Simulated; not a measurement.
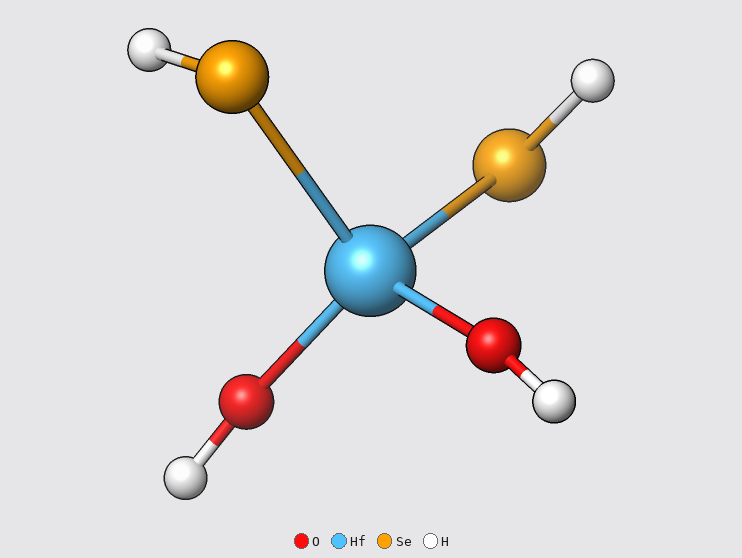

The species is neutral and a spin singlet. The geometry was computed by an optimisation with PBE0-D4/def2-TZVP. No frequency run is at hand to confirm it as a minimum. Program: an electronic-structure code.

At this fixed geometry, give dipole (D), HOMO–LUMO gap (eV) at these levels: B3LYP-D4/def2-TZVPP; PBE-D4/def2-TZVPP; r2SCAN-D4/def2-TZVPP; ωB97M-V/def2-TZVPP.

| level | dipole (D) | HOMO–LUMO gap (eV) |
| --- | --- | --- |
| B3LYP-D4/def2-TZVPP | 3.43 | 5.43 |
| PBE-D4/def2-TZVPP | 3.38 | 3.93 |
| r2SCAN-D4/def2-TZVPP | 3.45 | 4.42 |
| ωB97M-V/def2-TZVPP | 3.57 | 9.62 |

Cost: 4 timed runs behind this (inputs of 9 atoms) took 6.5 to 29 s of wall time each, on 2 threads of AMD EPYC 7R13. The hosts were shared, and the program was a development build.
